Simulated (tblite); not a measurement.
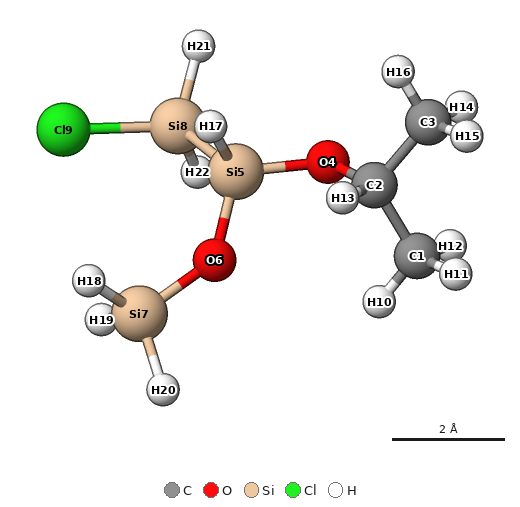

Fig. 1: The structure as given in the input (ball-and-stick view, seen at a tilt; atoms are numbered from 1 in the order of the input).

# Geometry relaxation, with input and output: C3H13ClO2Si3 (part 1 of 2)

The run: geometry relaxation of C3H13ClO2Si3. Method and program: GFN2-xTB geometry optimisation, gas phase (tblite 0.8.0).

**Input file**
```
{"job": {"kind": "relax", "xc": "GFN2-xTB", "basis": "xTB"}, "charge": 0, "multiplicity": 1}
C     -1.811800    -1.177400     1.398600
C     -1.758800    -0.234800     0.185500
C     -3.039500     0.554100     0.069800
O     -0.689500     0.699100     0.386400
Si     0.690500     0.588700    -0.530000
O      1.349800    -0.919700    -0.366000
Si     2.685600    -1.765300    -0.867200
Si     2.193600     2.296100     0.038700
Cl     3.827000     2.253200    -1.207700
H     -0.895600    -1.747600     1.499900
H     -2.655200    -1.881500     1.307000
H     -1.942700    -0.611900     2.332000
H     -1.626300    -0.833000    -0.708600
H     -3.213600     1.179700     0.949300
H     -3.913900    -0.094200    -0.066400
H     -2.996600     1.238900    -0.778400
H      0.282000     0.754600    -1.952200
H      2.797900    -1.685800    -2.338300
H      3.889400    -1.183500    -0.221700
H      2.549000    -3.184600    -0.448800
H      1.567300     3.645800    -0.107000
H      2.701100     2.128700     1.423800
```

The first line tells a small driver script what to run in tblite; the rest is the geometry in Å.

Command:
```bash
OMP_NUM_THREADS=1 python <driver script> task.json out
```

**Log**
```
step      E/eV     max force
  0    -847.10866    1.512
  1    -847.19527    0.798
  2    -847.25834    0.571
  3    -847.29567    0.487
  4    -847.31774    0.293
  5    -847.32979    0.304
  6    -847.34593    0.308
  7    -847.36125    0.359
  8    -847.37236    0.229
  9    -847.37864    0.176
 10    -847.38362    0.160
 11    -847.38871    0.209
 12    -847.39344    0.183
 13    -847.39709    0.160
 14    -847.40028    0.190
 15    -847.40335    0.135
 16    -847.40596    0.127
 17    -847.40791    0.100
 18    -847.40944    0.115
 19    -847.41105    0.112
 20    -847.41296    0.114
 21    -847.41487    0.111
 22    -847.41653    0.092
 23    -847.41806    0.095
 24    -847.41975    0.092
 25    -847.42192    0.122
 26    -847.42462    0.126
 27    -847.42756    0.118
 28    -847.43033    0.114
 29    -847.43281    0.129
 30    -847.43503    0.119
 31    -847.43714    0.103
 32    -847.43916    0.096
 33    -847.44096    0.090
 34    -847.44265    0.098
 35    -847.44445    0.110
 36    -847.44638    0.121
 37    -847.44817    0.099
 38    -847.44962    0.084
 39    -847.45084    0.093
 40    -847.45214    0.092
 41    -847.45359    0.076
 42    -847.45491    0.081
 43    -847.45585    0.062
 44    -847.45654    0.061
 45    -847.45713    0.056
 46    -847.45772    0.048
 47    -847.45823    0.042
 48    -847.45865    0.051
 49    -847.45899    0.050
 50    -847.45926    0.035
 51    -847.45945    0.033
 52    -847.45959    0.026
 53    -847.45970    0.027
 54    -847.45984    0.029
 55    -847.46002    0.044
 56    -847.46028    0.043
 57    -847.46048    0.029
 58    -847.46060    0.021
 59    -847.46069    0.020
 60    -847.46078    0.024
 61    -847.46091    0.028
 62    -847.46107    0.028
 63    -847.46125    0.026
 64    -847.46143    0.023
 65    -847.46160    0.024
 66    -847.46175    0.023
 67    -847.46187    0.028
 68    -847.46198    0.026
 69    -847.46209    0.026
 70    -847.46220    0.027
 71    -847.46232    0.023
 72    -847.46243    0.023
 73    -847.46252    0.021
 74    -847.46260    0.021
 75    -847.46267    0.017
 76    -847.46273    0.018
 77    -847.46280    0.020
 78    -847.46288    0.021
 79    -847.46295    0.018
 80    -847.46300    0.011
 81    -847.46303    0.012
 82    -847.46307    0.014
 83    -847.46311    0.019
 84    -847.46316    0.016
 85    -847.46320    0.013
 86    -847.46323    0.013
 87    -847.46326    0.016
 88    -847.46329    0.016
 89    -847.46334    0.019
 90    -847.46341    0.021
 91    -847.46348    0.018
 92    -847.46354    0.019
 93    -847.46358    0.015
 94    -847.46362    0.013
 95    -847.46365    0.015
 96    -847.46371    0.024
 97    -847.46378    0.028
 98    -847.46387    0.027
 99    -847.46394    0.021
100    -847.46400    0.021
101    -847.46408    0.026
102    -847.46421    0.035
103    -847.46441    0.037
104    -847.46466    0.039
105    -847.46489    0.040
106    -847.46508    0.031
107    -847.46528    0.031
108    -847.46551    0.028
109    -847.46575    0.033
110    -847.46592    0.029
111    -847.46607    0.057
112    -847.46625    0.040
113    -847.46660    0.031
114    -847.46682    0.042
115    -847.46710    0.043
116    -847.46731    0.037
117    -847.46750    0.024
118    -847.46767    0.024
119    -847.46784    0.031
120    -847.46800    0.038
121    -847.46814    0.027
122    -847.46825    0.032
123    -847.46836    0.028
124    -847.46848    0.043
125    -847.46859    0.043
126    -847.46869    0.026
127    -847.46877    0.020
128    -847.46884    0.018
129    -847.46891    0.028
130    -847.46900    0.036
131    -847.46909    0.027
132    -847.46918    0.024
133    -847.46924    0.021
134    -847.46929    0.019
135    -847.46934    0.015
136    -847.46942    0.014
137    -847.46946    0.017
138    -847.46950    0.014
139    -847.46953    0.011
140    -847.46956    0.012
141    -847.46960    0.014
142    -847.46964    0.019
143    -847.46967    0.020
144    -847.46971    0.014
145    -847.46976    0.019
146    -847.46982    0.023
147    -847.46987    0.019
148    -847.46990    0.017
149    -847.46993    0.020
150    -847.46998    0.024
151    -847.47006    0.025
152    -847.47014    0.032
153    -847.47024    0.024
154    -847.47034    0.023
155    -847.47047    0.025
156    -847.47064    0.030
157    -847.47086    0.038
158    -847.47109    0.039
159    -847.47138    0.031
160    -847.47163    0.045
161    -847.47186    0.038
162    -847.47198    0.024
163    -847.47206    0.016
164    -847.47211    0.014
165    -847.47214    0.012
166    -847.47217    0.011
167    -847.47218    0.013
168    -847.47220    0.010
169    -847.47222    0.009
```

**Trajectory as extended XYZ (Å, eV, eV/Å), 10 of the 170 frames kept, from step=0 to step=169**
```
22
Properties=species:S:1:pos:R:3:forces:R:3 step=0 energy=-847.10866
C    -1.8118   -1.1774    1.3986   -0.4060  -0.0630   0.2500
C    -1.7588   -0.2348    0.1855    0.0650   0.1220   1.2180
C    -3.0395    0.5541    0.0698   -0.7910   0.5160  -0.1480
O    -0.6895    0.6991    0.3864    0.8850  -0.6750  -1.0240
Si    0.6905    0.5887   -0.5300   -0.2670   0.3320   0.3490
O     1.3498   -0.9197   -0.3660    0.4580   0.1370  -0.4350
Si    2.6856   -1.7653   -0.8672   -0.0220   0.0420   0.1520
Si    2.1936    2.2961    0.0387   -0.5180  -0.3690   0.0920
Cl    3.8270    2.2532   -1.2077   -0.4400   0.0210   0.3340
H    -0.8956   -1.7476    1.4999    0.1240  -0.0100  -0.1730
H    -2.6552   -1.8815    1.3070    0.3490   0.3150  -0.0500
H    -1.9427   -0.6119    2.3320    0.0010  -0.0350  -0.3900
H    -1.6263   -0.8330   -0.7086    0.2850  -0.0440  -0.2940
H    -3.2136    1.1797    0.9493    0.1530  -0.2310   0.0050
H    -3.9139   -0.0942   -0.0664    0.3280   0.0570   0.0540
H    -2.9966    1.2389   -0.7784    0.0870  -0.1190  -0.0480
H     0.2820    0.7546   -1.9522    0.0490  -0.2970   0.2160
H     2.7979   -1.6858   -2.3383   -0.1070   0.0540   0.3000
H     3.8894   -1.1835   -0.2217   -0.3920  -0.0530  -0.1420
H     2.5490   -3.1846   -0.4488   -0.2300   0.4880  -0.0240
H     1.5673    3.6458   -0.1070    0.3540  -0.4160   0.0760
H     2.7011    2.1287    1.4238    0.0350   0.2290  -0.3180
22
Properties=species:S:1:pos:R:3:forces:R:3 step=19 energy=-847.41105
C    -1.7909   -1.1664    1.4164    0.0300  -0.0020  -0.0240
C    -1.7378   -0.2430    0.2059   -0.0530   0.0210  -0.0600
C    -3.0090    0.5901    0.0802    0.0120  -0.0120  -0.0080
O    -0.6296    0.6318    0.3125   -0.0310  -0.0440   0.0290
Si    0.6836    0.5932   -0.6199   -0.0160  -0.0860  -0.0670
O     1.4128   -0.8575   -0.4792    0.0430   0.0120  -0.0260
Si    2.7102   -1.7458   -0.8906    0.0050  -0.0170  -0.0170
Si    2.0767    2.2435    0.1095    0.0030  -0.0080  -0.0240
Cl    3.6759    2.1758   -1.1382   -0.0200   0.0420   0.0370
H    -0.8689   -1.7339    1.4902    0.0780   0.0060  -0.0070
H    -2.6196   -1.8594    1.3133   -0.0560  -0.0310  -0.0060
H    -1.9230   -0.5905    2.3273    0.0220   0.0580   0.0210
H    -1.6229   -0.8545   -0.7020    0.0100   0.0540   0.0980
H    -3.1562    1.1907    0.9732    0.0330   0.0160   0.0270
H    -3.8657   -0.0625   -0.0534   -0.0440  -0.0330   0.0070
H    -2.9381    1.2533   -0.7767    0.0350   0.0310  -0.0230
H     0.2900    0.6062   -2.0384   -0.0020   0.0600  -0.0140
H     2.8511   -1.7033   -2.3456    0.0040  -0.0280   0.0220
H     3.8792   -1.1658   -0.2341    0.0000  -0.0050   0.0180
H     2.3536   -3.0654   -0.3818    0.0040  -0.0390   0.0050
H     1.5473    3.6029   -0.0209   -0.0160   0.0360   0.0000
H     2.6711    2.1798    1.4513   -0.0410  -0.0320   0.0130
22
Properties=species:S:1:pos:R:3:forces:R:3 step=38 energy=-847.44962
C    -1.7247   -1.1344    1.4392    0.0140   0.0230  -0.0010
C    -1.7328   -0.2565    0.1940   -0.0060   0.0110  -0.0380
C    -2.9665    0.6331    0.1042   -0.0050   0.0220   0.0110
O    -0.5922    0.5758    0.2172    0.0000  -0.0320  -0.0250
Si    0.6712    0.5870   -0.7810   -0.0130  -0.0480  -0.0250
O     1.4622   -0.8359   -0.7370   -0.0010  -0.0230   0.0090
Si    2.7358   -1.8252   -0.9138   -0.0100  -0.0070  -0.0010
Si    1.9453    2.2420    0.1298    0.0390  -0.0120  -0.0510
Cl    3.6361    2.3578   -0.9832    0.0140   0.0120   0.0520
H    -0.7875   -1.6821    1.4888    0.0170  -0.0270  -0.0340
H    -2.5484   -1.8424    1.4133   -0.0200   0.0370   0.0110
H    -1.8028   -0.5123    2.3261   -0.0410   0.0090   0.0430
H    -1.6991   -0.8984   -0.6945    0.0800  -0.0110  -0.0240
H    -3.0425    1.2517    0.9936   -0.0330  -0.0120   0.0540
H    -3.8630    0.0289   -0.0021   -0.0040   0.0070   0.0430
H    -2.8774    1.2918   -0.7561   -0.0060  -0.0260  -0.0340
H     0.2389    0.6554   -2.1845    0.0070   0.0250   0.0050
H     3.0026   -1.9275   -2.3464    0.0210  -0.0080   0.0040
H     3.8629   -1.2622   -0.1741    0.0040   0.0400  -0.0120
H     2.2963   -3.0908   -0.3304   -0.0450  -0.0130  -0.0020
H     1.3887    3.5956    0.0763   -0.0580   0.0330  -0.0030
H     2.3866    2.0678    1.5199    0.0460   0.0010   0.0170
22
Properties=species:S:1:pos:R:3:forces:R:3 step=56 energy=-847.46028
C    -1.7042   -1.1157    1.4411    0.0000  -0.0030   0.0020
C    -1.7185   -0.2564    0.1821    0.0090   0.0030   0.0120
C    -2.9521    0.6367    0.1198   -0.0100   0.0030  -0.0070
O    -0.5708    0.5644    0.1755    0.0100   0.0100  -0.0040
Si    0.6847    0.5824   -0.8334    0.0010  -0.0090  -0.0050
O     1.4585   -0.8497   -0.8308    0.0100  -0.0040  -0.0060
Si    2.7280   -1.8549   -0.9203   -0.0110   0.0050   0.0150
Si    1.9236    2.2358    0.1337    0.0270  -0.0130  -0.0310
Cl    3.6603    2.4541   -0.8905   -0.0340   0.0010   0.0160
H    -0.7830   -1.6917    1.4809   -0.0070  -0.0040  -0.0130
H    -2.5517   -1.7962    1.4399    0.0070   0.0070   0.0090
H    -1.7556   -0.4795    2.3218    0.0080  -0.0110  -0.0100
H    -1.6960   -0.9079   -0.7004    0.0010  -0.0080   0.0020
H    -2.9994    1.2641    1.0064    0.0040  -0.0030  -0.0030
H    -3.8515    0.0303    0.0608   -0.0100   0.0000   0.0110
H    -2.8981    1.2795   -0.7550   -0.0030  -0.0050  -0.0130
H     0.2525    0.6876   -2.2338    0.0000   0.0100  -0.0010
H     3.0672   -2.0153   -2.3320   -0.0090   0.0020  -0.0120
H     3.8296   -1.2589   -0.1664   -0.0060  -0.0040   0.0080
H     2.2361   -3.0935   -0.3191    0.0030  -0.0010   0.0070
H     1.2867    3.5573    0.0889    0.0100   0.0140   0.0110
H     2.3429    2.0469    1.5299    0.0020   0.0110   0.0130
22
Properties=species:S:1:pos:R:3:forces:R:3 step=75 energy=-847.46267
C    -1.6821   -1.1176    1.4327    0.0010  -0.0030   0.0040
C    -1.7118   -0.2608    0.1723   -0.0030  -0.0050   0.0060
C    -2.9487    0.6282    0.1171   -0.0050  -0.0010  -0.0020
O    -0.5690    0.5662    0.1571   -0.0100   0.0090  -0.0040
Si    0.6867    0.5959   -0.8502    0.0010   0.0080   0.0100
O     1.4490   -0.8418   -0.8643    0.0060   0.0040  -0.0040
Si    2.7057   -1.8641   -0.9112    0.0110  -0.0040   0.0130
Si    1.9155    2.2419    0.1452    0.0130   0.0040  -0.0060
Cl    3.6498    2.4801   -0.8752   -0.0050   0.0030   0.0020
H    -0.7818   -1.7267    1.4394    0.0000   0.0010   0.0010
H    -2.5531   -1.7666    1.4665    0.0070  -0.0020   0.0010
H    -1.6776   -0.4777    2.3119    0.0020  -0.0020  -0.0040
H    -1.6943   -0.9160   -0.7078    0.0070   0.0030  -0.0030
H    -2.9637    1.2891    0.9801    0.0000   0.0020  -0.0020
H    -3.8498    0.0216    0.1149   -0.0040  -0.0030  -0.0020
H    -2.9249    1.2351   -0.7845   -0.0090   0.0060   0.0010
H     0.2661    0.7266   -2.2519   -0.0040  -0.0020   0.0020
H     3.0617   -2.0479   -2.3154   -0.0030  -0.0050  -0.0140
H     3.7991   -1.2700   -0.1451    0.0080   0.0050   0.0070
H     2.2005   -3.0899   -0.2944   -0.0150   0.0010   0.0010
H     1.2772    3.5648    0.1202    0.0050  -0.0110  -0.0010
H     2.3353    2.0490    1.5419   -0.0040  -0.0080  -0.0040
```

Run time: the GFN2-xTB geometry optimisation behind this (22 atoms in its input) needed 9.8 s of wall time on one thread of Intel Xeon at 2.5 GHz, with a peak memory of 0.18 GiB. The host was shared with other jobs, which can slow a run.
